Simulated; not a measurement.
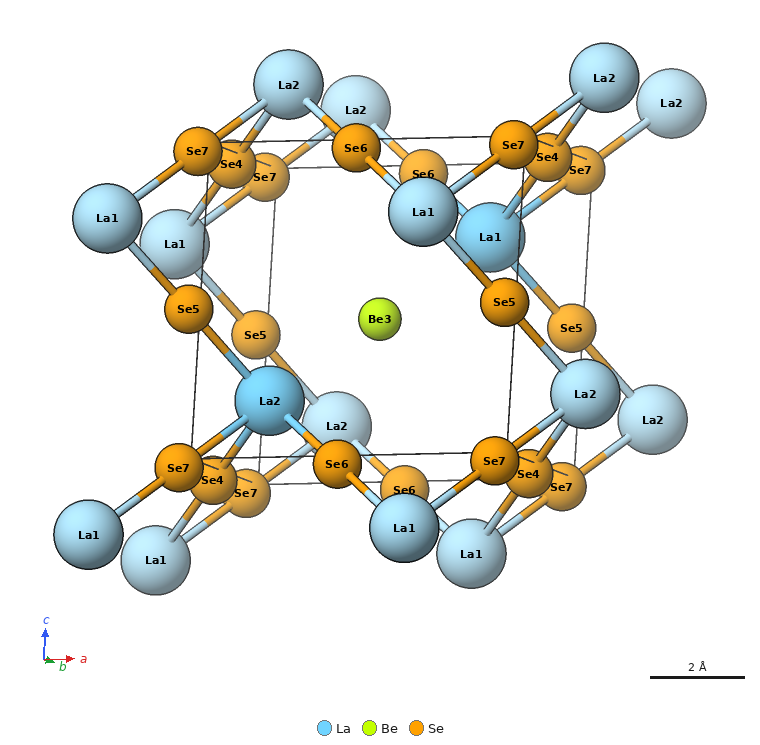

The input geometry (ball-and-stick view of the cell of the calculation, seen at an oblique angle; neighbours outside the cell are drawn fainter; atoms are numbered from 1 in the order of the input).

La2BeSe4: single-point calculation

System: La2BeSe4 (R3m, 7 atoms in the cell).
Method: DFT PBE, scalar-relativistic, plane waves, PAW, no spin polarisation.

The structure was made by a generator, so it may or may not be a known phase. Figures and captions count atoms from 1; the log counts them from 0 in places.

Input
```yaml
crystal:
  lattice:
    - [4.7022031137, 2.7148182335, 4.1898904718]
    - [-4.7022031137, 2.7148182335, 4.1898904718]
    - [0.0, -5.429636467, 4.1898904718]
  atoms:
    - { symbol: La, position: [0.7449777145, 0.7449777145, 0.7449777145] }
    - { symbol: La, position: [0.1956595102, 0.1956595102, 0.1956595102] }
    - { symbol: Be, position: [0.4701461888, 0.4701461888, 0.4701461888] }
    - { symbol: Se, position: [0.9710418773, 0.4716268897, 0.9710418773] }
    - { symbol: Se, position: [0.9710418773, 0.9710418773, 0.4716268897] }
    - { symbol: Se, position: [0.4716268897, 0.9710418773, 0.9710418773] }
    - { symbol: Se, position: [0.9703869523, 0.9703869523, 0.9703869523] }
basis:
  ecutwfc: 420
kpoints:
  mp_grid: { grid: [3, 3, 3] }
hamiltonian:
  xc: pbe
scf:
  occupations: { method: gaussian, width: 0.2 }
  lower_state_search: "off"
output:
  forces: true
  stress: true
  eigenvalues: true
```

Machine: 1 thread of Arm Neoverse V1, 24 GiB of memory available, shared host.

Launch command:
```bash
dft run input.yaml --threads 1 --pin off --max-ram 2560MiB --backend cpu --events-out ev --progress --plain --runs-dir out
```

What the program printed
```
Engine: dft, aarch64-unknown-linux-gnu
Pseudopotentials: kind: paw
Pseudopotential: La, paw, valence charge 11, recommended cutoff 420 eV (normal), La.paw
Pseudopotential: Be, paw, valence charge 2, recommended cutoff 420 eV (normal), Be.paw
Pseudopotential: Se, paw, valence charge 16, recommended cutoff 420 eV (normal), Se.paw
Functional definition: PBE
  parameter kappa = 0.804
  parameter beta = 0.06672455060314922
  exchange = pbe_x(kappa = kappa, mu = beta*pi^2/3)
  correlation = pbe_c(beta = beta)
Crystal: 7 atoms, lattice volume = 320.919 Å³
Basis set: ecut = 420 eV, 6285 PW (Γ), exchange–correlation on 96×96×96 points (8 copies of the dense FFT grid, shifted against one another)
Bands: 53, of which v1, the nominal top of the filled ones, is band 44 counted from 1 (43 counted from 0)
Symmetry: 6 space group operations
Space group: R3m (ITA 160), of the structure as read, at distance tolerance 6.8e-5 Å
k-points: 6 of 27 (time reversal used)
Non-local potential: La, projectors of the file, l = 0: 3, l = 1: 2, l = 2: 2, l = 3: 3
Non-local potential: Be, projectors of the file, l = 0: 2, l = 1: 2, l = 2: 1
Non-local potential: Se, projectors of the file, l = 0: 2, l = 1: 2, l = 2: 3, l = 3: 1
PAW form: soft (Blöchl's): semilocal exchange-correlation on the pseudo side does not see the compensation charge
PAW one-centre angular grid: La, 590 points (default); XC on 64 Gauss nodes
PAW one-centre angular grid: Be, 110 points (default); XC on 64 Gauss nodes
PAW one-centre angular grid: Se, 590 points (default); XC on 64 Gauss nodes
Initial density: superposition of atomic densities (neutral atoms: chi_scale 0, normalization atom), corrected by the library's trained network
Initial wavefunctions: pseudopotential atomic-orbital guess
Functional: x = pbe(κ = 0.804, μ = 0.2195149727645171), c = pbe(β = 0.06672455060314922)
SCF iter   1: F=—  HF=-34471.692805 eV  |F-HF|=—  |Δ(HF+E_count)|=         —  Δρ=3.68e-3  dr2=1.89e-1  ethr=1.77e-3  ⟨swp⟩=9.3  Hψ=1324  notcnv=0
preconditioner: auto → none  [metal: Δε(μ)=0.246 eV  Ē_g=9.334 eV  σ=0.200 eV  W_gap=0.46  n_scr=62 (ndim 8)  ℏωp=13.7 eV  f_vac=0.267  D(μ)=0.81/eV (n_scr^D=0)  sad-step TF]
SCF iter   2: F=—  HF=-34471.670065 eV  |F-HF|=—  |Δ(HF+E_count)|=   2.27e-2  Δρ=2.20e-3  dr2=8.45e-2  ethr=2.14e-4  ⟨swp⟩=3.0  Hψ=402  notcnv=0  defer=17
SCF iter   3: F=—  HF=-34471.652088 eV  |F-HF|=—  |Δ(HF+E_count)|=   1.80e-2  Δρ=1.38e-3  dr2=1.74e-2  ethr=9.60e-5  ⟨swp⟩=3.0  Hψ=476  notcnv=0  defer=17
SCF iter   4: F=—  HF=-34471.650642 eV  |F-HF|=—  |Δ(HF+E_count)|=   1.45e-3  Δρ=8.75e-4  dr2=7.62e-3  ethr=1.98e-5  ⟨swp⟩=2.3  Hψ=502  notcnv=0  defer=17
SCF iter   5: F=—  HF=-34471.649376 eV  |F-HF|=—  |Δ(HF+E_count)|=   1.27e-3  Δρ=3.10e-4  dr2=6.01e-4  ethr=8.66e-6  ⟨swp⟩=2.0  Hψ=419  notcnv=0  defer=16
SCF iter   6: F=—  HF=-34471.649397 eV  |F-HF|=—  |Δ(HF+E_count)|=   2.05e-5  Δρ=9.99e-5  dr2=6.90e-5  ethr=6.83e-7  ⟨swp⟩=2.2  Hψ=459  notcnv=0  defer=7
automatic band count: iteration 6 solves 52 bands in place of 53: the levels show a gap, and the empty bands left out lie too high to hold charge; the band table lists the bands solved (type scf.n_extra_bands for more)
SCF iter   7: F=—  HF=-34471.649452 eV  |F-HF|=—  |Δ(HF+E_count)|=   5.57e-5  Δρ=6.62e-5  dr2=7.65e-5  ethr=7.84e-8  ⟨swp⟩=2.7  Hψ=508  notcnv=0  defer=6
SCF iter   8: F=—  HF=-34471.649443 eV  |F-HF|=—  |Δ(HF+E_count)|=   9.66e-6  Δρ=1.66e-5  dr2=6.51e-7  ethr=7.84e-8  ⟨swp⟩=2.0  Hψ=377  notcnv=0  defer=4
SCF iter   9: F=-34471.649444 eV  HF=-34471.649444 eV  |F-HF|=1.34e-7  |Δ(HF+E_count)|=   1.19e-6  Δρ=5.35e-6  dr2=7.47e-8  ethr=1.14e-10  ⟨swp⟩=18.5  Hψ=1902  notcnv=0
SCF 1 converged in 9 iterations: F = -34471.649444 eV  dr2 = 7.47e-8
  greatest PAW one-centre occupation: 1.000 electrons in one spin orbital (limit 2), on the Se atom at site 6 (counted from 0), in its partial waves of l = 2
```

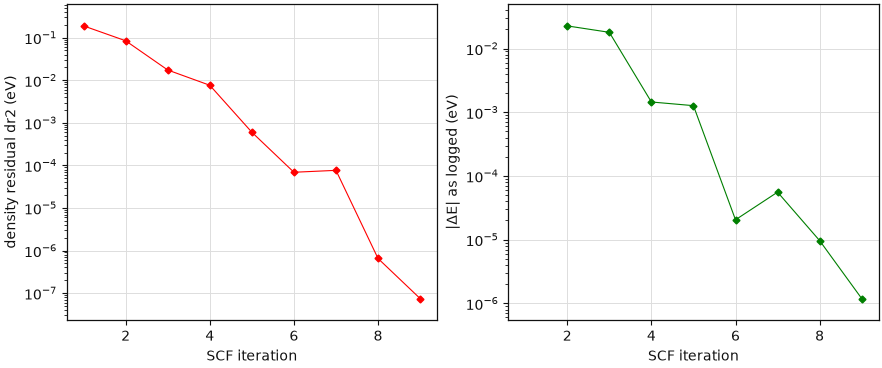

Convergence of the self-consistent field: density residual dr2 and size of the energy change against the SCF iteration. The residual falls almost steadily, with no more than small rises.

```
SCF converged after 9 iterations
Free energy (F): -34471.649444 eV
Harris-Foulkes:  -34471.649444 eV  (|F-HF|=1.34e-7)
Internal energy: -34471.631661 eV  (E = F + TS)
E sigma→0 (E₀):  -34471.640553 eV
Entropy (-TS):   -0.017783 eV (-2.540 meV/atom)
Fermi energy:    2.965324 eV
--- Per-component energies (eV) ---
  E_band       = -2051.100334
  E_kinetic    = 864.613149
  E_local      = -15797.563508  (includes V_loc(G=0)·N_el)
  E_nonlocal   = -2183.189316
  E_hartree    = 7508.346103
  E_xc         = -707.396912
  E_vxc        = -697.778404  (∫ρ·V_xc dr)
  E_paw        = -18538.841339  (= ΣΔE_a)
  E_vpaw       = 746.138211  (= ΣTr[D̂ρ^β])
  E_aug_tail   = -0.002392  (compensation charges beyond the density's cutoff)
  E_ewald      = -5617.597446
  E_smearing   = -0.017783  (= −TS)
  E_closure    = 0.000000  (closes the sum)
  Σ components = -34471.649444   (vs F -34471.649444, Δ=0.00e0)
--- Forces (eV/Å), atoms counted from 1 ---
  atom   1  La     0.00000000    -0.00000000     0.00790521
  atom   2  La     0.00000000     0.00000000     0.00185436
  atom   3  Be     0.00000000     0.00000000     0.00159912
  atom   4  Se     0.00010129    -0.00005848    -0.00472714
  atom   5  Se    -0.00000000     0.00011696    -0.00472714
  atom   6  Se    -0.00010129    -0.00005848    -0.00472714
  atom   7  Se     0.00000000    -0.00000000     0.00290214
  max |Σ_I F_I| component: 7.94e-5 eV/Å
--- Stress (GPa, compression-positive) ---
       -0.191918       0.000000       0.000000
        0.000000      -0.191918      -0.000000
        0.000000       0.000000      -0.038207
  P = ⅓ Tr σ = -0.1407 GPa (-1.407 kbar)
--- Band table (eV; the first three rows and the last of 6) ---
  k-point 0: bands = ["-44.2588", "-44.2588", "-44.2033", "-44.2033", "-44.1944", "-43.3999", "-43.3999", "-43.3999", "-43.3767", "-43.3766", "-43.3766", "-43.3691", "-43.3691", "-43.3691", "-43.2885", "-43.2884", "-43.2884", "-43.2841", "-43.2841", "-43.2841", "-29.2543", "-29.2440", "-13.3318", "-13.2429", "-13.2429", "-13.1700", "-13.0778", "-13.0778", "-8.8257", "-8.1757", "-7.9484", "-7.9484", "0.0728", "0.0728", "0.1651", "0.6645", "0.7702", "1.0651", "1.0651", "2.2083", "2.2480", "2.2480", "2.9520", "3.7902", "3.7902", "3.8343", "4.9466", "4.9466", "5.0267", "5.0267", "5.3207", "5.4031"]
  k-point 1: bands = ["-44.2588", "-44.2588", "-44.2033", "-44.2033", "-44.1944", "-43.3999", "-43.3999", "-43.3999", "-43.3767", "-43.3766", "-43.3766", "-43.3691", "-43.3691", "-43.3691", "-43.2885", "-43.2884", "-43.2884", "-43.2841", "-43.2841", "-43.2841", "-29.2543", "-29.2441", "-13.3300", "-13.2425", "-13.2256", "-13.1621", "-13.1091", "-13.0779", "-8.7733", "-8.1525", "-8.0400", "-7.9502", "0.0671", "0.0948", "0.4391", "0.8350", "0.8868", "1.1963", "1.2314", "1.9093", "2.0946", "2.2204", "2.3712", "3.3670", "3.5698", "3.7909", "4.4892", "4.6408", "5.3465", "5.3640", "5.4506", "5.4624"]
  k-point 2: bands = ["-44.2588", "-44.2588", "-44.2033", "-44.2033", "-44.1944", "-43.3999", "-43.3999", "-43.3999", "-43.3767", "-43.3766", "-43.3766", "-43.3691", "-43.3691", "-43.3691", "-43.2885", "-43.2884", "-43.2884", "-43.2841", "-43.2841", "-43.2841", "-29.2543", "-29.2441", "-13.3260", "-13.2475", "-13.2193", "-13.1728", "-13.1074", "-13.0755", "-8.7361", "-8.2062", "-8.0189", "-7.9711", "0.0941", "0.3724", "0.7376", "0.8329", "0.8924", "1.2185", "1.2236", "1.8831", "1.9998", "2.1939", "2.2299", "2.6108", "3.4450", "3.6698", "4.4672", "4.4706", "5.4161", "5.4531", "5.4585", "5.4681"]
  k-point 5: bands = ["-44.2588", "-44.2588", "-44.2033", "-44.2033", "-44.1944", "-43.3999", "-43.3999", "-43.3999", "-43.3767", "-43.3766", "-43.3766", "-43.3691", "-43.3691", "-43.3691", "-43.2885", "-43.2884", "-43.2884", "-43.2841", "-43.2841", "-43.2841", "-29.2543", "-29.2440", "-13.3218", "-13.2460", "-13.2114", "-13.1911", "-13.1028", "-13.0768", "-8.6938", "-8.2496", "-8.0314", "-7.9724", "0.2768", "0.6832", "0.7221", "0.7469", "1.0654", "1.2341", "1.3611", "1.7646", "1.8080", "2.1142", "2.2653", "2.5913", "2.7078", "3.4646", "4.3911", "4.6458", "5.3806", "5.4228", "5.4662", "5.4809"]
```

Results in brief

| quantity | value |
| --- | --- |
| outcome | converged |
| space group (tolerance 0.01 Å) | R3m (160) |
| electrons treated | 88 |
| free energy | −34471.6494 eV |
| Fermi energy | 2.965 eV |
| gap on the k-point mesh | none (metallic) |
| pressure | −0.14 GPa |
| largest force (length of the vector) | 0.008 eV/Å |
| wall time | 13 s |
| peak memory | 0.48 GiB |
